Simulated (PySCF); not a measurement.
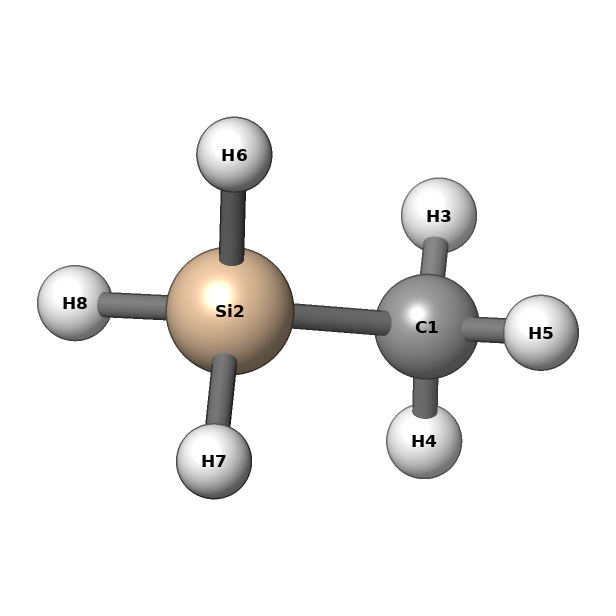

Numbered structure. The computed structure is the end point of a PBE0-D3(BJ)/def2-SVP optimisation. No frequency run is at hand to confirm it as a minimum.

Which atoms are bonded, and how long are the bonds?

| bond | length (Å) | order |
| --- | --- | --- |
| C1–Si2 | 1.879 | single |
| C1–H3 | 1.101 | single |
| C1–H4 | 1.101 | single |
| C1–H5 | 1.101 | single |
| Si2–H6 | 1.496 | single |
| Si2–H7 | 1.496 | single |
| Si2–H8 | 1.496 | single |

Time and hardware: the PBE0-D3(BJ)/def2-SVP geometry optimisation behind this (8 atoms in its input) needed 7.4 s on one thread (processor not recorded).
